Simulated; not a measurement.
**Run report: GeH4O3F2, molecular dynamics (part 1 of 3)**

- system: GeH4O3F2
- method: RKS B3LYP-D4/def2-SVP

It belongs to a series of runs on one base structure; here: dynamics from the highest image of the converged band. Figures and captions count atoms from 1; the log counts them from 0 in places.

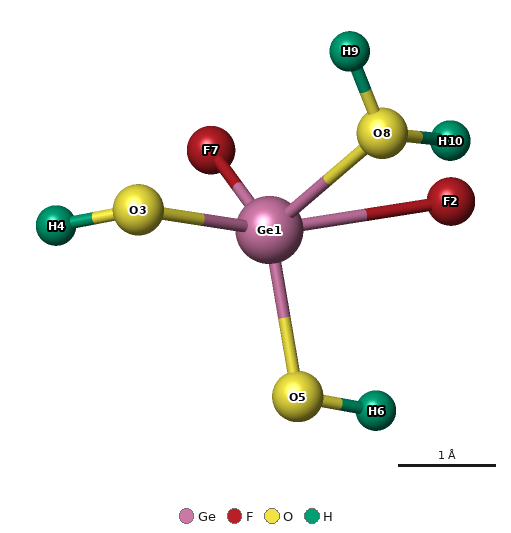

*The input geometry (ball-and-stick view, seen at a tilt; atoms are numbered from 1 in the order of the input). Sticks mark near contacts.*

Bond lengths as drawn: F–Ge 1.74 to 2.07 Å, Ge–O 1.75 to 1.91 Å and H–O 0.97 to 1.14 Å.

## Input
```yaml
crystal:
  periodic: [false, false, false]
  atoms:
    - { symbol: Ge, position_ang: [0.284003, 0.187068, -0.032361] }
    - { symbol: F, position_ang: [-0.849649, 0.753957, 1.598503] }
    - { symbol: O, position_ang: [1.731875, -0.042226, -1.024383] }
    - { symbol: H, position_ang: [1.649722, -0.806688, -1.610727] }
    - { symbol: O, position_ang: [-0.894193, 0.989581, -1.047951] }
    - { symbol: H, position_ang: [-1.658873, 1.234056, -0.504536] }
    - { symbol: F, position_ang: [-0.036015, -1.446147, 0.466037] }
    - { symbol: O, position_ang: [1.242066, 1.285385, 1.208199] }
    - { symbol: H, position_ang: [2.094373, 0.946009, 1.520276] }
    - { symbol: H, position_ang: [0.28049, 1.186201, 1.815542] }
basis:
  gaussian: { orbitals: def2-SVP }
hamiltonian:
  xc: b3lyp
  dispersion: d4
md:
  timestep: 0.5
  n_steps: 200
  ensemble: nve
  temperature: 300.0
  initial_velocities: maxwell_boltzmann
  seed: 2887
```

Command:
```bash
dft run input.yaml --threads 4 --pin off --max-ram 5120MiB --backend cpu --events-out ev --progress --plain --runs-dir out
```

## What the program printed
```
Engine: dft, aarch64-unknown-linux-gnu
Functional definition: B3LYP
  parameter a0 = 0.2
  parameter ax = 0.72
  parameter ac = 0.81
  exchange = (1 - a0 - ax)*slater_x + ax*b88_x + a0*exact_x
  correlation = (1 - ac)*vwn_rpa_c + ac*lyp_c
1254 factors; integrals over basis functions are off by at most 2.8e-4 eV
mean field evaluation 1: about -68132.8415 eV, gradient 9.0e1 eV
mean field evaluation 2: about -68111.8191 eV, gradient 1.4e2 eV
mean field evaluation 4: about -68145.7772 eV, gradient 5.9e0 eV
mean field evaluation 8: about -68145.8421 eV, gradient 1.5e-1 eV
mean field evaluation 16: about -68145.8421 eV, gradient 6.2e-6 eV
mean field -68145.84212898 eV, -2504.3135073292 hartree, gradient 6.2e-6 eV, S^2 0.000000; 0 other end points of the search recorded, 0 dependent functions left out
the calculation of the forces begins
reference -68145.84234099 eV, -2504.3135151203 hartree; 39, 39 occupied and 83, 83 virtual orbitals, 1254 factors
md step     0: t =     0.00 fs  T =   300.0 K  F+E_penalty+E_count = -68146.15144590 eV  E_kin = 0.310224 eV  conserved = -68145.84122190 eV  (28 SCF iters)
these checks for a lower state are left out or cut short: starts, cluster_reference, orbital_swaps, neighbouring_geometries, increment
1254 factors; integrals over basis functions are off by at most 2.7e-4 eV
mean field -68145.83583976 eV, -2504.3132762047 hartree, gradient 1.1e-5 eV, S^2 0.000000; 0 other end points of the search recorded, 0 dependent functions left out
the calculation of the forces begins
reference -68145.83605190 eV, -2504.3132840007 hartree; 39, 39 occupied and 83, 83 virtual orbitals, 1254 factors
md step     1: t =     0.50 fs  T =   294.1 K  F+E_penalty+E_count = -68146.14517573 eV  E_kin = 0.304136 eV  conserved = -68145.84104003 eV  (30 SCF iters)
[... from here on the SCF iterations and repeated set-up lines of each step are left out, up to the last step ...]
md step     2: t =     1.00 fs  T =   279.2 K  F+E_penalty+E_count = -68146.12922905 eV  E_kin = 0.288678 eV  conserved = -68145.84055079 eV  (30 SCF iters)
md step     3: t =     1.50 fs  T =   262.2 K  F+E_penalty+E_count = -68146.11114923 eV  E_kin = 0.271137 eV  conserved = -68145.84001248 eV  (30 SCF iters)
md step     4: t =     2.00 fs  T =   250.9 K  F+E_penalty+E_count = -68146.09918992 eV  E_kin = 0.259459 eV  conserved = -68145.83973137 eV  (29 SCF iters)
md step     5: t =     2.50 fs  T =   249.3 K  F+E_penalty+E_count = -68146.09769030 eV  E_kin = 0.257832 eV  conserved = -68145.83985834 eV  (29 SCF iters)
md step     6: t =     3.00 fs  T =   255.8 K  F+E_penalty+E_count = -68146.10478767 eV  E_kin = 0.264498 eV  conserved = -68145.84028955 eV  (30 SCF iters)
md step     7: t =     3.50 fs  T =   264.1 K  F+E_penalty+E_count = -68146.11391201 eV  E_kin = 0.273146 eV  conserved = -68145.84076612 eV  (31 SCF iters)
md step     8: t =     4.00 fs  T =   267.5 K  F+E_penalty+E_count = -68146.11766586 eV  E_kin = 0.276610 eV  conserved = -68145.84105583 eV  (31 SCF iters)
md step     9: t =     4.50 fs  T =   261.5 K  F+E_penalty+E_count = -68146.11144970 eV  E_kin = 0.270398 eV  conserved = -68145.84105123 eV  (31 SCF iters)
md step    10: t =     5.00 fs  T =   246.1 K  F+E_penalty+E_count = -68146.09524268 eV  E_kin = 0.254473 eV  conserved = -68145.84077012 eV  (31 SCF iters)
md step    11: t =     5.50 fs  T =   225.4 K  F+E_penalty+E_count = -68146.07338474 eV  E_kin = 0.233058 eV  conserved = -68145.84032710 eV  (31 SCF iters)
md step    12: t =     6.00 fs  T =   205.8 K  F+E_penalty+E_count = -68146.05275598 eV  E_kin = 0.212850 eV  conserved = -68145.83990615 eV  (30 SCF iters)
md step    13: t =     6.50 fs  T =   193.6 K  F+E_penalty+E_count = -68146.03986904 eV  E_kin = 0.200167 eV  conserved = -68145.83970212 eV  (30 SCF iters)
md step    14: t =     7.00 fs  T =   191.5 K  F+E_penalty+E_count = -68146.03784923 eV  E_kin = 0.198024 eV  conserved = -68145.83982563 eV  (30 SCF iters)
md step    15: t =     7.50 fs  T =   197.8 K  F+E_penalty+E_count = -68146.04476214 eV  E_kin = 0.204533 eV  conserved = -68145.84022894 eV  (31 SCF iters)
md step    16: t =     8.00 fs  T =   206.6 K  F+E_penalty+E_count = -68146.05437509 eV  E_kin = 0.213654 eV  conserved = -68145.84072117 eV  (31 SCF iters)
md step    17: t =     8.50 fs  T =   210.9 K  F+E_penalty+E_count = -68146.05911425 eV  E_kin = 0.218050 eV  conserved = -68145.84106378 eV  (31 SCF iters)
md step    18: t =     9.00 fs  T =   205.7 K  F+E_penalty+E_count = -68146.05376297 eV  E_kin = 0.212681 eV  conserved = -68145.84108206 eV  (29 SCF iters)
md step    19: t =     9.50 fs  T =   190.9 K  F+E_penalty+E_count = -68146.03816553 eV  E_kin = 0.197420 eV  conserved = -68145.84074541 eV  (31 SCF iters)
md step    20: t =    10.00 fs  T =   171.6 K  F+E_penalty+E_count = -68146.01764808 eV  E_kin = 0.177446 eV  conserved = -68145.84020230 eV  (31 SCF iters)
md step    21: t =    10.50 fs  T =   155.6 K  F+E_penalty+E_count = -68146.00064616 eV  E_kin = 0.160909 eV  conserved = -68145.83973752 eV  (31 SCF iters)
md step    22: t =    11.00 fs  T =   149.6 K  F+E_penalty+E_count = -68145.99431703 eV  E_kin = 0.154699 eV  conserved = -68145.83961763 eV  (30 SCF iters)
md step    23: t =    11.50 fs  T =   155.3 K  F+E_penalty+E_count = -68146.00051086 eV  E_kin = 0.160603 eV  conserved = -68145.83990831 eV  (31 SCF iters)
md step    24: t =    12.00 fs  T =   168.6 K  F+E_penalty+E_count = -68146.01477401 eV  E_kin = 0.174343 eV  conserved = -68145.84043057 eV  (31 SCF iters)
md step    25: t =    12.50 fs  T =   181.9 K  F+E_penalty+E_count = -68146.02902217 eV  E_kin = 0.188124 eV  conserved = -68145.84089862 eV  (31 SCF iters)
md step    26: t =    13.00 fs  T =   188.4 K  F+E_penalty+E_count = -68146.03590003 eV  E_kin = 0.194804 eV  conserved = -68145.84109635 eV  (31 SCF iters)
md step    27: t =    13.50 fs  T =   184.9 K  F+E_penalty+E_count = -68146.03219619 eV  E_kin = 0.191238 eV  conserved = -68145.84095773 eV  (30 SCF iters)
md step    28: t =    14.00 fs  T =   173.5 K  F+E_penalty+E_count = -68146.01996060 eV  E_kin = 0.179400 eV  conserved = -68145.84056078 eV  (30 SCF iters)
md step    29: t =    14.50 fs  T =   159.8 K  F+E_penalty+E_count = -68146.00531351 eV  E_kin = 0.165226 eV  conserved = -68145.84008737 eV  (31 SCF iters)
md step    30: t =    15.00 fs  T =   150.7 K  F+E_penalty+E_count = -68145.99558313 eV  E_kin = 0.155825 eV  conserved = -68145.83975801 eV  (30 SCF iters)
md step    31: t =    15.50 fs  T =   151.0 K  F+E_penalty+E_count = -68145.99586335 eV  E_kin = 0.156129 eV  conserved = -68145.83973424 eV  (31 SCF iters)
md step    32: t =    16.00 fs  T =   161.0 K  F+E_penalty+E_count = -68146.00651997 eV  E_kin = 0.166488 eV  conserved = -68145.84003193 eV  (30 SCF iters)
md step    33: t =    16.50 fs  T =   176.4 K  F+E_penalty+E_count = -68146.02294827 eV  E_kin = 0.182436 eV  conserved = -68145.84051188 eV  (31 SCF iters)
md step    34: t =    17.00 fs  T =   190.3 K  F+E_penalty+E_count = -68146.03772362 eV  E_kin = 0.196769 eV  conserved = -68145.84095449 eV  (31 SCF iters)
md step    35: t =    17.50 fs  T =   196.2 K  F+E_penalty+E_count = -68146.04402599 eV  E_kin = 0.202867 eV  conserved = -68145.84115867 eV  (30 SCF iters)
md step    36: t =    18.00 fs  T =   191.3 K  F+E_penalty+E_count = -68146.03879656 eV  E_kin = 0.197779 eV  conserved = -68145.84101749 eV  (31 SCF iters)
md step    37: t =    18.50 fs  T =   177.8 K  F+E_penalty+E_count = -68146.02438132 eV  E_kin = 0.183811 eV  conserved = -68145.84057014 eV  (29 SCF iters)
md step    38: t =    19.00 fs  T =   162.3 K  F+E_penalty+E_count = -68146.00782366 eV  E_kin = 0.167800 eV  conserved = -68145.84002318 eV  (31 SCF iters)
md step    39: t =    19.50 fs  T =   152.7 K  F+E_penalty+E_count = -68145.99759409 eV  E_kin = 0.157917 eV  conserved = -68145.83967750 eV  (31 SCF iters)
md step    40: t =    20.00 fs  T =   154.0 K  F+E_penalty+E_count = -68145.99899250 eV  E_kin = 0.159248 eV  conserved = -68145.83974464 eV  (30 SCF iters)
md step    41: t =    20.50 fs  T =   165.2 K  F+E_penalty+E_count = -68146.01098923 eV  E_kin = 0.170806 eV  conserved = -68145.84018348 eV  (31 SCF iters)
md step    42: t =    21.00 fs  T =   180.0 K  F+E_penalty+E_count = -68146.02684082 eV  E_kin = 0.186110 eV  conserved = -68145.84073089 eV  (31 SCF iters)
md step    43: t =    21.50 fs  T =   190.5 K  F+E_penalty+E_count = -68146.03804989 eV  E_kin = 0.196958 eV  conserved = -68145.84109185 eV  (31 SCF iters)
md step    44: t =    22.00 fs  T =   191.3 K  F+E_penalty+E_count = -68146.03890515 eV  E_kin = 0.197800 eV  conserved = -68145.84110514 eV  (30 SCF iters)
md step    45: t =    22.50 fs  T =   182.1 K  F+E_penalty+E_count = -68146.02906933 eV  E_kin = 0.188283 eV  conserved = -68145.84078590 eV  (30 SCF iters)
md step    46: t =    23.00 fs  T =   167.4 K  F+E_penalty+E_count = -68146.01341385 eV  E_kin = 0.173124 eV  conserved = -68145.84028987 eV  (31 SCF iters)
md step    47: t =    23.50 fs  T =   154.5 K  F+E_penalty+E_count = -68145.99960049 eV  E_kin = 0.159756 eV  conserved = -68145.83984468 eV  (30 SCF iters)
md step    48: t =    24.00 fs  T =   149.8 K  F+E_penalty+E_count = -68145.99452432 eV  E_kin = 0.154869 eV  conserved = -68145.83965529 eV  (31 SCF iters)
md step    49: t =    24.50 fs  T =   156.0 K  F+E_penalty+E_count = -68146.00112522 eV  E_kin = 0.161319 eV  conserved = -68145.83980670 eV  (30 SCF iters)
md step    50: t =    25.00 fs  T =   171.0 K  F+E_penalty+E_count = -68146.01706558 eV  E_kin = 0.176844 eV  conserved = -68145.84022181 eV  (31 SCF iters)
md step    51: t =    25.50 fs  T =   188.8 K  F+E_penalty+E_count = -68146.03591688 eV  E_kin = 0.195212 eV  conserved = -68145.84070500 eV  (30 SCF iters)
md step    52: t =    26.00 fs  T =   202.3 K  F+E_penalty+E_count = -68146.05020206 eV  E_kin = 0.209167 eV  conserved = -68145.84103551 eV  (31 SCF iters)
md step    53: t =    26.50 fs  T =   206.8 K  F+E_penalty+E_count = -68146.05486282 eV  E_kin = 0.213809 eV  conserved = -68145.84105340 eV  (30 SCF iters)
md step    54: t =    27.00 fs  T =   202.1 K  F+E_penalty+E_count = -68146.04975845 eV  E_kin = 0.209034 eV  conserved = -68145.84072430 eV  (31 SCF iters)
md step    55: t =    27.50 fs  T =   193.3 K  F+E_penalty+E_count = -68146.04012289 eV  E_kin = 0.199937 eV  conserved = -68145.84018540 eV  (30 SCF iters)
md step    56: t =    28.00 fs  T =   188.2 K  F+E_penalty+E_count = -68146.03433177 eV  E_kin = 0.194609 eV  conserved = -68145.83972274 eV  (28 SCF iters)
md step    57: t =    28.50 fs  T =   193.3 K  F+E_penalty+E_count = -68146.03949176 eV  E_kin = 0.199875 eV  conserved = -68145.83961721 eV  (31 SCF iters)
md step    58: t =    29.00 fs  T =   210.1 K  F+E_penalty+E_count = -68146.05721919 eV  E_kin = 0.217279 eV  conserved = -68145.83994003 eV  (30 SCF iters)
md step    59: t =    29.50 fs  T =   234.1 K  F+E_penalty+E_count = -68146.08258476 eV  E_kin = 0.242090 eV  conserved = -68145.84049434 eV  (31 SCF iters)
md step    60: t =    30.00 fs  T =   257.3 K  F+E_penalty+E_count = -68146.10705525 eV  E_kin = 0.266087 eV  conserved = -68145.84096843 eV  (31 SCF iters)
md step    61: t =    30.50 fs  T =   272.8 K  F+E_penalty+E_count = -68146.12323266 eV  E_kin = 0.282096 eV  conserved = -68145.84113694 eV  (31 SCF iters)
md step    62: t =    31.00 fs  T =   278.0 K  F+E_penalty+E_count = -68146.12839914 eV  E_kin = 0.287450 eV  conserved = -68145.84094954 eV  (31 SCF iters)
md step    63: t =    31.50 fs  T =   275.5 K  F+E_penalty+E_count = -68146.12539220 eV  E_kin = 0.284879 eV  conserved = -68145.84051318 eV  (31 SCF iters)
md step    64: t =    32.00 fs  T =   271.7 K  F+E_penalty+E_count = -68146.12096843 eV  E_kin = 0.280935 eV  conserved = -68145.84003361 eV  (30 SCF iters)
md step    65: t =    32.50 fs  T =   273.5 K  F+E_penalty+E_count = -68146.12257870 eV  E_kin = 0.282844 eV  conserved = -68145.83973442 eV  (30 SCF iters)
md step    66: t =    33.00 fs  T =   285.4 K  F+E_penalty+E_count = -68146.13487913 eV  E_kin = 0.295123 eV  conserved = -68145.83975652 eV  (31 SCF iters)
md step    67: t =    33.50 fs  T =   307.0 K  F+E_penalty+E_count = -68146.15753910 eV  E_kin = 0.317452 eV  conserved = -68145.84008687 eV  (30 SCF iters)
md step    68: t =    34.00 fs  T =   333.5 K  F+E_penalty+E_count = -68146.18543396 eV  E_kin = 0.344866 eV  conserved = -68145.84056816 eV  (31 SCF iters, 3 dispersion substeps)
md step    69: t =    34.50 fs  T =   357.9 K  F+E_penalty+E_count = -68146.21107400 eV  E_kin = 0.370092 eV  conserved = -68145.84098226 eV  (30 SCF iters, 3 dispersion substeps)
md step    70: t =    35.00 fs  T =   374.1 K  F+E_penalty+E_count = -68146.22800841 eV  E_kin = 0.386863 eV  conserved = -68145.84114560 eV  (30 SCF iters, 3 dispersion substeps)
md step    71: t =    35.50 fs  T =   379.8 K  F+E_penalty+E_count = -68146.23371887 eV  E_kin = 0.392745 eV  conserved = -68145.84097404 eV  (30 SCF iters, 3 dispersion substeps)
md step    72: t =    36.00 fs  T =   377.5 K  F+E_penalty+E_count = -68146.23091446 eV  E_kin = 0.390389 eV  conserved = -68145.84052526 eV  (31 SCF iters, 3 dispersion substeps)
md step    73: t =    36.50 fs  T =   373.8 K  F+E_penalty+E_count = -68146.22655641 eV  E_kin = 0.386547 eV  conserved = -68145.84000916 eV  (30 SCF iters, 3 dispersion substeps)
md step    74: t =    37.00 fs  T =   376.0 K  F+E_penalty+E_count = -68146.22856720 eV  E_kin = 0.388858 eV  conserved = -68145.83970913 eV  (31 SCF iters, 3 dispersion substeps)
md step    75: t =    37.50 fs  T =   388.5 K  F+E_penalty+E_count = -68146.24152193 eV  E_kin = 0.401713 eV  conserved = -68145.83980876 eV  (29 SCF iters, 3 dispersion substeps)
md step    76: t =    38.00 fs  T =   409.7 K  F+E_penalty+E_count = -68146.26390640 eV  E_kin = 0.423654 eV  conserved = -68145.84025239 eV  (31 SCF iters, 3 dispersion substeps)
md step    77: t =    38.50 fs  T =   433.4 K  F+E_penalty+E_count = -68146.28894754 eV  E_kin = 0.448164 eV  conserved = -68145.84078372 eV  (31 SCF iters, 3 dispersion substeps)
md step    78: t =    39.00 fs  T =   451.9 K  F+E_penalty+E_count = -68146.30847049 eV  E_kin = 0.467348 eV  conserved = -68145.84112226 eV  (31 SCF iters, 3 dispersion substeps)
md step    79: t =    39.50 fs  T =   460.4 K  F+E_penalty+E_count = -68146.31720649 eV  E_kin = 0.476092 eV  conserved = -68145.84111480 eV  (31 SCF iters, 3 dispersion substeps)
md step    80: t =    40.00 fs  T =   458.8 K  F+E_penalty+E_count = -68146.31521889 eV  E_kin = 0.474436 eV  conserved = -68145.84078300 eV  (31 SCF iters, 3 dispersion substeps)
md step    81: t =    40.50 fs  T =   451.9 K  F+E_penalty+E_count = -68146.30762350 eV  E_kin = 0.467333 eV  conserved = -68145.84029099 eV  (31 SCF iters, 3 dispersion substeps)
md step    82: t =    41.00 fs  T =   446.9 K  F+E_penalty+E_count = -68146.30203698 eV  E_kin = 0.462163 eV  conserved = -68145.83987432 eV  (31 SCF iters, 3 dispersion substeps)
md step    83: t =    41.50 fs  T =   449.9 K  F+E_penalty+E_count = -68146.30492937 eV  E_kin = 0.465200 eV  conserved = -68145.83972891 eV  (30 SCF iters, 3 dispersion substeps)
md step    84: t =    42.00 fs  T =   462.9 K  F+E_penalty+E_count = -68146.31857954 eV  E_kin = 0.478664 eV  conserved = -68145.83991506 eV  (31 SCF iters, 3 dispersion substeps)
md step    85: t =    42.50 fs  T =   483.3 K  F+E_penalty+E_count = -68146.34013313 eV  E_kin = 0.499802 eV  conserved = -68145.84033163 eV  (31 SCF iters, 3 dispersion substeps)
md step    86: t =    43.00 fs  T =   505.1 K  F+E_penalty+E_count = -68146.36313947 eV  E_kin = 0.522355 eV  conserved = -68145.84078401 eV  (30 SCF iters, 3 dispersion substeps)
md step    87: t =    43.50 fs  T =   521.7 K  F+E_penalty+E_count = -68146.38057597 eV  E_kin = 0.539496 eV  conserved = -68145.84108039 eV  (30 SCF iters, 3 dispersion substeps)
md step    88: t =    44.00 fs  T =   528.8 K  F+E_penalty+E_count = -68146.38788254 eV  E_kin = 0.546786 eV  conserved = -68145.84109660 eV  (30 SCF iters, 3 dispersion substeps)
md step    89: t =    44.50 fs  T =   526.2 K  F+E_penalty+E_count = -68146.38493477 eV  E_kin = 0.544126 eV  conserved = -68145.84080891 eV  (30 SCF iters, 3 dispersion substeps)
md step    90: t =    45.00 fs  T =   518.4 K  F+E_penalty+E_count = -68146.37635927 eV  E_kin = 0.536036 eV  conserved = -68145.84032278 eV  (31 SCF iters, 3 dispersion substeps)
md step    91: t =    45.50 fs  T =   512.4 K  F+E_penalty+E_count = -68146.36977478 eV  E_kin = 0.529901 eV  conserved = -68145.83987333 eV  (31 SCF iters, 3 dispersion substeps)
md step    92: t =    46.00 fs  T =   514.8 K  F+E_penalty+E_count = -68146.37210481 eV  E_kin = 0.532377 eV  conserved = -68145.83972743 eV  (31 SCF iters, 3 dispersion substeps)
md step    93: t =    46.50 fs  T =   527.6 K  F+E_penalty+E_count = -68146.38554927 eV  E_kin = 0.545548 eV  conserved = -68145.84000173 eV  (31 SCF iters, 3 dispersion substeps)
md step    94: t =    47.00 fs  T =   546.7 K  F+E_penalty+E_count = -68146.40589324 eV  E_kin = 0.565340 eV  conserved = -68145.84055338 eV  (27 SCF iters, 3 dispersion substeps)
md step    95: t =    47.50 fs  T =   564.4 K  F+E_penalty+E_count = -68146.42467890 eV  E_kin = 0.583606 eV  conserved = -68145.84107274 eV  (29 SCF iters, 3 dispersion substeps)
md step    96: t =    48.00 fs  T =   573.1 K  F+E_penalty+E_count = -68146.43389331 eV  E_kin = 0.592605 eV  conserved = -68145.84128867 eV  (30 SCF iters, 3 dispersion substeps)
md step    97: t =    48.50 fs  T =   569.6 K  F+E_penalty+E_count = -68146.43013959 eV  E_kin = 0.589026 eV  conserved = -68145.84111380 eV  (29 SCF iters, 3 dispersion substeps)
md step    98: t =    49.00 fs  T =   556.4 K  F+E_penalty+E_count = -68146.41605354 eV  E_kin = 0.575395 eV  conserved = -68145.84065837 eV  (30 SCF iters, 3 dispersion substeps)
md step    99: t =    49.50 fs  T =   540.1 K  F+E_penalty+E_count = -68146.39863221 eV  E_kin = 0.558473 eV  conserved = -68145.84015969 eV  (30 SCF iters, 3 dispersion substeps)
md step   100: t =    50.00 fs  T =   527.7 K  F+E_penalty+E_count = -68146.38558934 eV  E_kin = 0.545731 eV  conserved = -68145.83985877 eV  (31 SCF iters, 3 dispersion substeps)
md step   101: t =    50.50 fs  T =   523.9 K  F+E_penalty+E_count = -68146.38163044 eV  E_kin = 0.541748 eV  conserved = -68145.83988206 eV  (31 SCF iters, 3 dispersion substeps)
md step   102: t =    51.00 fs  T =   528.3 K  F+E_penalty+E_count = -68146.38646509 eV  E_kin = 0.546274 eV  conserved = -68145.84019121 eV  (29 SCF iters, 3 dispersion substeps)
md step   103: t =    51.50 fs  T =   536.4 K  F+E_penalty+E_count = -68146.39534430 eV  E_kin = 0.554717 eV  conserved = -68145.84062755 eV  (30 SCF iters, 3 dispersion substeps)
md step   104: t =    52.00 fs  T =   542.0 K  F+E_penalty+E_count = -68146.40149513 eV  E_kin = 0.560493 eV  conserved = -68145.84100240 eV  (30 SCF iters, 3 dispersion substeps)
md step   105: t =    52.50 fs  T =   539.5 K  F+E_penalty+E_count = -68146.39909618 eV  E_kin = 0.557931 eV  conserved = -68145.84116479 eV  (29 SCF iters, 3 dispersion substeps)
md step   106: t =    53.00 fs  T =   526.7 K  F+E_penalty+E_count = -68146.38569935 eV  E_kin = 0.544667 eV  conserved = -68145.84103279 eV  (29 SCF iters, 3 dispersion substeps)
```

Timing: a run of the B3LYP-D4/def2-SVP dynamics calculation behind this (10 atoms in its input) took 8.9 min of wall time on 4 threads of Arm Neoverse V1, with a peak memory of 0.33 GiB. The host was shared, and the program was a development build.
